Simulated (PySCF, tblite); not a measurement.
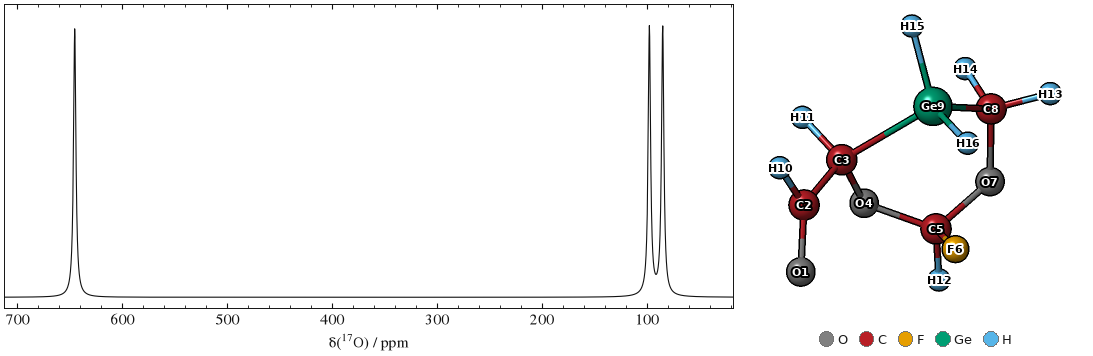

Spectrum and numbered structure of C₄H₇FGeO₃, SMILES O=C[C@@H]1O[C@H](F)O[CH2][GeH2]1, singlet. GIAO shifts, PBE0/pcSseg-1 in PySCF 2.14.0, at a GFN2-xTB geometry (a minimum by its frequencies), against H₂O for ¹⁷O computed at the same level (¹⁷O: a single water molecule, while the usual scale starts at liquid water and gives values some tens of ppm lower). Gas phase, fully decoupled, line heights follow the number of nuclei, widths are arbitrary (no quadrupolar broadening); values of one conformer, averaged over methyl-type rotors and exact or near symmetry; other conformers aren't averaged in.

Q: Which ¹⁷O nuclei are the least shielded, and which the most?

A: Least shielded: O1 at 645.4 ppm. Most shielded: O7 at 84.8 ppm.

Known limits of this run: the tight-binding geometry is rougher than a DFT one and adds to the error; relativity, spin-orbit coupling included, is left out, which matters for Ge nuclei and their neighbours.

Wall times with 16 atoms in the input: PBE0/pcSseg-1 NMR shielding in PySCF, 45 s, on one thread of Arm Neoverse V2. The hosts were shared with other jobs, which can slow a run.
